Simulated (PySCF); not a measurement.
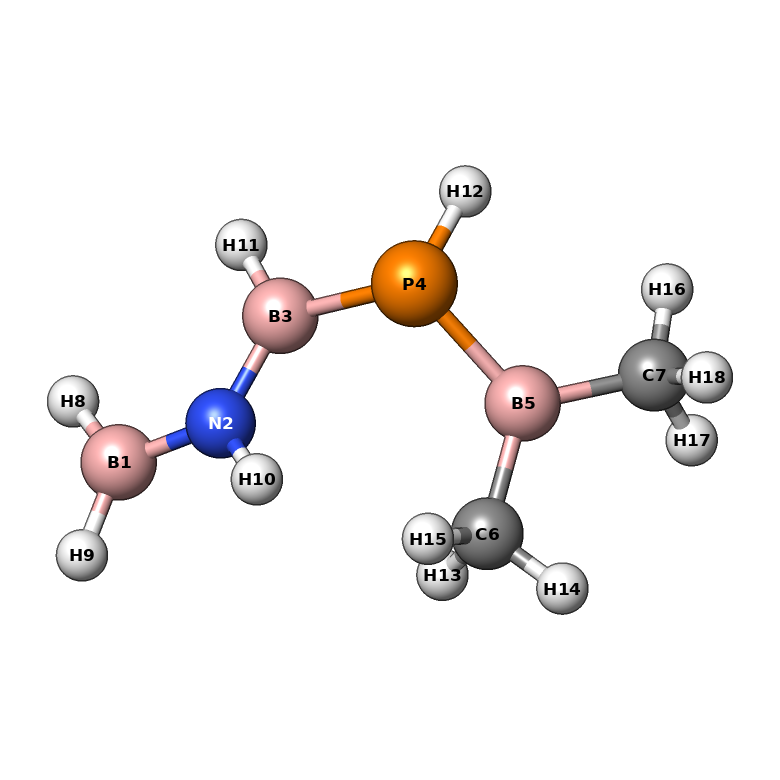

Every bond is drawn as one stick. Computed geometry: GFN2-xTB optimisation. No frequency run is at hand to confirm it as a minimum. Computed with PBE0/pcSseg-1 (PySCF 2.14.0).

List the Mayer bond orders of B1–N2, N2–B3, B3–P4, P4–B5, B5–C6, B5–C7 (bonds between heavy atoms, one of each equivalent set).

| bond | Mayer order | length (Å) |
| --- | --- | --- |
| B1–N2 | 1.25 | 1.404 |
| N2–B3 | 1.18 | 1.418 |
| B3–P4 | 1.10 | 1.856 |
| P4–B5 | 1.16 | 1.851 |
| B5–C6 | 1.03 | 1.587 |
| B5–C7 | 1.08 | 1.581 |

The geometry is semi-empirical. Around B, P such bond lengths and angles can be off by a tenth of an ångström or more and by several degrees, and values that hang on the shape move with them.

The PBE0/pcSseg-1 NMR shielding run behind this (18 atoms in its input) took 29 s on one thread of Arm Neoverse V2, with a peak memory of 0.82 GiB. The host was shared, so the time is rough.
